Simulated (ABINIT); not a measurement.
## Hubbard response calculation, with input and output: V2Br (part 1 of 3)

System: V2Br (R-3m, 3 atoms in the cell).
Method: Kohn-Sham DFT of a periodic cell, BLYP, DFT+U, unnamed-code PAW PBE default generated set, frozen core, spin-polarised (ABINIT 10.8.3).

The structure was made by swapping elements on the sites of another compound; it need not be a known phase.

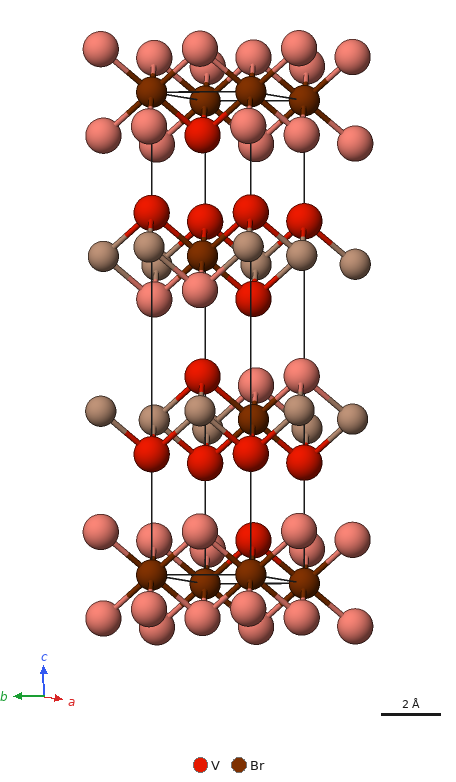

Fig. 1: The input geometry (ball-and-stick view of the cell 3 times as large as that of the calculation, set on its symmetry axes, seen at an oblique angle; neighbours outside the cell are drawn fainter). An atom can appear more than once, as a periodic image. Near neighbours in the periodic cell (some may lie outside the picture): V has 3 Br at 2.39 Å; Br has 6 V at 2.39 Å.

**Key numbers**

```json
{"quantity": "outcome", "value": "converged"}
{"quantity": "space group (tolerance 0.01 Å)", "value": "R-3m (166)"}
{"quantity": "electrons treated", "value": "33"}
{"quantity": "free energy", "value": "−4286.6755 eV"}
{"quantity": "gap on the k-point mesh", "value": "none (metallic)"}
{"quantity": "net moment of the cell", "value": "1.16 μB"}
{"quantity": "pressure", "value": "4.39 GPa"}
{"quantity": "largest force (length of the vector)", "value": "2.137 eV/Å"}
{"quantity": "hardware", "value": "1 thread of Arm Neoverse V1, 112 GiB of memory available, shared host"}
{"quantity": "wall time", "value": "21 min"}
{"quantity": "peak memory", "value": "0.5 GiB"}
```

**Remarks**

Settings chosen away from the usual ones: diemixmag set to 1.0. Points of doubt noted for this run: cell small for linear response. The k-point mesh is coarse for a cell of this size, so the results may not be converged.

**Input**
```
ndtset 2

pp_dirpath "./"
pseudos "V.GGA_PBE-dft.xml, Br.GGA_PBE-dft.xml"

structure "poscar:POSCAR"
natom 3

ecut 15.4
pawecutdg 30.8
pawxcdev 0
pawovlp 30

kptopt 2
ngkpt 4 4 4
nshiftk 1
shiftk 0.0 0.0 0.0

ixc -106131

nband 22
occopt 3
tsmear 0.00183747

nsppol 2
spinat
     0.0000000000     0.0000000000     2.0000000000
     0.0000000000     0.0000000000     2.0000000000
     0.0000000000     0.0000000000     0.0000000000
nsym 1

usepawu 1
lpawu 2 -1
upawu 0.0 0.0 eV
jpawu 0.0 0.0 eV
dmatpuopt 1

nstep 120
diemixmag 1.0
tolvrs 1.0e-9

prteig 0
prtebands 0
prtden 0
prtwf 0

irdwfk 1
macro_uj 1
pawujat 1
pawujv1 -0.1 eV
pawujv2 0.1 eV
```

**File POSCAR**
```
V2Br
1.0
    1.6919282900      0.9768352600      5.5171146300
   -1.6919282900      0.9768352600      5.5171146300
    0.0000000000     -1.9536705100      5.5171146300
V Br
2 1
Direct
    0.2500000000      0.2500000000      0.2500000000  V
    0.7500000000      0.7500000000      0.7500000000  V
    0.0000000000      0.0000000000      0.0000000000  Br
```

**File gs.abi**
```
pp_dirpath "./"
pseudos "V.GGA_PBE-dft.xml, Br.GGA_PBE-dft.xml"

structure "poscar:POSCAR"
natom 3

ecut 15.4
pawecutdg 30.8
pawxcdev 0
pawovlp 30

kptopt 2
ngkpt 4 4 4
nshiftk 1
shiftk 0.0 0.0 0.0

ixc -106131

nband 22
occopt 3
tsmear 0.00183747

nsppol 2
spinat
     0.0000000000     0.0000000000     2.0000000000
     0.0000000000     0.0000000000     2.0000000000
     0.0000000000     0.0000000000     0.0000000000
nsym 1

usepawu 1
lpawu 2 -1
upawu 0.0 0.0 eV
jpawu 0.0 0.0 eV
dmatpuopt 1

nstep 120
diemixmag 1.0
tolvrs 1.0e-9

prteig 0
prtebands 0
prtden 0
```

Launch command:
```bash
abinit gs.abi > log 2>&1
ln -s gso_WFK runi_DS1_WFK
ln -s gso_WFK runi_DS2_WFK
abinit run.abi > log 2>&1
lruj runo_DS1_LRUJ.nc runo_DS2_LRUJ.nc > lruj.log 2>&1
```

**The program's output**
```
.Version 10.8.3 of ABINIT
 DATASET    1 : space group P1 (#  1); Bravais aP (primitive triclinic)
================================================================================
 Values of the parameters that define the memory need for DATASET  1.
     intxc =       0    ionmov =       0      iscf =      17    lmnmax =      31
     lnmax =       9     mgfft =      40  mpssoang =       4    mqgrid =    3001
     natom =       3  nloc_mem =       2    nspden =       2   nspinor =       1
    nsppol =       2      nsym =       1    n1xccc =       1    ntypat =       2
    occopt =       3   xclevel =       2
       mpw =        1073          nfft =       64000          nkpt =          36
 PAW method is used; the additional fine FFT grid is defined by:
   mgfftf=        60    nfftf =    216000
================================================================================
================================================================================

 DATASET    2 : space group P1 (#  1); Bravais aP (primitive triclinic)
================================================================================
 Values of the parameters that define the memory need for DATASET  2.
     intxc =       0    ionmov =       0      iscf =      17    lmnmax =      31
     lnmax =       9     mgfft =      40  mpssoang =       4    mqgrid =    3001
     natom =       3  nloc_mem =       2    nspden =       2   nspinor =       1
    nsppol =       2      nsym =       1    n1xccc =       1    ntypat =       2
    occopt =       3   xclevel =       2
       mpw =        1073          nfft =       64000          nkpt =          36
 PAW method is used; the additional fine FFT grid is defined by:
   mgfftf=        60    nfftf =    216000
================================================================================
================================================================================

--------------------------------------------------------------------------------
------------- Echo of variables that govern the present computation ------------
--------------------------------------------------------------------------------
 -outvars: echo values of preprocessed input variables --------
            acell      1.0000000000E+00  1.0000000000E+00  1.0000000000E+00 Bohr
              amu      5.09415000E+01  7.99040000E+01
         atvshift1      -0.00367   -0.00367   -0.00367   -0.00367   -0.00367
                        -0.00367   -0.00367   -0.00367   -0.00367   -0.00367
                         0.00000    0.00000    0.00000    0.00000    0.00000
                         0.00000    0.00000    0.00000    0.00000    0.00000
                         0.00000    0.00000    0.00000    0.00000    0.00000
                         0.00000    0.00000    0.00000    0.00000    0.00000
         atvshift2       0.00367    0.00367    0.00367    0.00367    0.00367
                         0.00367    0.00367    0.00367    0.00367    0.00367
                         0.00000    0.00000    0.00000    0.00000    0.00000
                         0.00000    0.00000    0.00000    0.00000    0.00000
                         0.00000    0.00000    0.00000    0.00000    0.00000
                         0.00000    0.00000    0.00000    0.00000    0.00000
           diemix      4.50000000E-01
        diemixmag      1.00000000E+00
        dmatpuopt           1
             ecut      1.54000000E+01 Hartree
           irdwfk           1
              ixc     -106131
           jdtset        1    2
           kptopt           2
         kptrlatt        4    0    0      0    4    0      0    0    4
          kptrlen      2.55782488E+01
            lpawu           2      -1
         macro_uj        1
            natom           3
            nband          22
        natvshift        5
           ndtset           2
            ngfft          40      40      40
          ngfftdg          60      60      60
             nkpt          36
           nspden           2
           nsppol           2
            nstep         120
             nsym           1
           ntypat           2
           occopt           3
        pawecutdg      3.08000000E+01 Hartree
          pawovlp      3.0000000000E+01
           pawujv1    -3.6749322176E-03 Hartree
           pawujv2     3.6749322176E-03 Hartree
         pawxcdev           0
           prtden           0
        prtebands           0
           prteig           0
            prtwf           0
            rprim      3.1972810928E+00  1.8459511115E+00  1.0425835656E+01
                      -3.1972810928E+00  1.8459511115E+00  1.0425835656E+01
                       0.0000000000E+00 -3.6919022042E+00  1.0425835656E+01
          spgroup           1
           spinat      0.0000000000E+00  0.0000000000E+00  2.0000000000E+00
                       0.0000000000E+00  0.0000000000E+00  2.0000000000E+00
                       0.0000000000E+00  0.0000000000E+00  0.0000000000E+00
           tolvrs      1.00000000E-09
           tsmear      1.83747000E-03 Hartree
            typat      1  1  2
          usepawu           1
           useylm           1
           xangst     -2.3580057472E-17  2.5000000950E-09  4.1378359725E+00
                      -1.0591058727E-16  7.5000002851E-09  1.2413507918E+01
                       0.0000000000E+00  0.0000000000E+00  0.0000000000E+00
            xcart     -4.4559850655E-17  4.7243154944E-09  7.8193767420E+00
                      -2.0014200377E-16  1.4172946483E-08  2.3458130226E+01
                       0.0000000000E+00  0.0000000000E+00  0.0000000000E+00
             xred      2.5000000000E-01  2.5000000000E-01  2.5000000000E-01
                       7.5000000000E-01  7.5000000000E-01  7.5000000000E-01
                       0.0000000000E+00  0.0000000000E+00  0.0000000000E+00
            znucl       23.00000   35.00000

================================================================================

 chkinp: Checking input parameters for consistency, jdtset=   1.

 chkinp: Checking input parameters for consistency, jdtset=   2.

================================================================================
== DATASET  1 ==================================================================

--- !DatasetInfo
iteration_state: {dtset: 1, }
dimensions: {natom: 3, nkpt: 36, mband: 22, nsppol: 2, nspinor: 1, nspden: 2, mpw: 1073, }
cutoff_energies: {ecut:  15.4, pawecutdg:  30.8, }
electrons: {nelect:   3.30000000E+01, charge:   0.00000000E+00, occopt:   3.00000000E+00, tsmear:   1.83747000E-03, }
meta: {optdriver: 0, ionmov: 0, optcell: 0, iscf: 17, paral_kgb: 0, }
...

 Real(R)+Recip(G) space primitive vectors, cartesian coordinates (Bohr,Bohr^-1):
 R(1)=  3.1972811  1.8459511 10.4258357  G(1)=  0.1563829  0.0902877  0.0319719
 R(2)= -3.1972811  1.8459511 10.4258357  G(2)= -0.1563829  0.0902877  0.0319719
 R(3)=  0.0000000 -3.6919022 10.4258357  G(3)=  0.0000000 -0.1805754  0.0319719
 Unit cell volume ucvol=  3.6920123E+02 bohr^3
 Angles (23,13,12)=  3.36057299E+01  3.36057299E+01  3.36057299E+01 degrees

 Coarse grid specifications (used for wave-functions):

 getcut: wavevector=  0.0000  0.0000  0.0000  ngfft=  40  40  40
         ecut(hartree)=     15.400   => boxcut(ratio)=   2.04860

 Fine grid specifications (used for densities):

 getcut: wavevector=  0.0000  0.0000  0.0000  ngfft=  60  60  60
         ecut(hartree)=     30.800   => boxcut(ratio)=   2.17144

--- Pseudopotential description ------------------------------------------------
- pspini: atom type   1  psp file is ./V.GGA_PBE-dft.xml
 Pseudopotential format is: paw10
 basis_size (lnmax)=  9 (lmn_size= 31), orbitals=   0   0   0   1   1   2   2   2   3
 Spheres core radius: rc_sph= 2.63805767
 Shapefunction is NUMERIC type: directly read from atomic data file
 Radius for shape functions =  2.63805767
 Compensation charge density is not taken into account in XC energy/potential

- pspini: atom type   2  psp file is ./Br.GGA_PBE-dft.xml
 Pseudopotential format is: paw10
 basis_size (lnmax)=  6 (lmn_size= 18), orbitals=   0   0   1   1   2   2
 Spheres core radius: rc_sph= 2.63805767
 Shapefunction is NUMERIC type: directly read from atomic data file
 Radius for shape functions =  2.63805767
 Compensation charge density is not taken into account in XC energy/potential

   2.28419270E+03                                ecore*ucvol(ha*bohr**3)
--------------------------------------------------------------------------------

-inwffil : will read wavefunctions from disk file runi_DS1_WFK

 ******************************************
 DFT+U Method used: FLL
 ******************************************

================================================================================

--- !BeginCycle
iteration_state: {dtset: 1, }
solver: {iscf: 17, nstep: 120, nline: 4, wfoptalg: 10, }
tolerances: {tolvrs: 1.00E-09, }
...
```
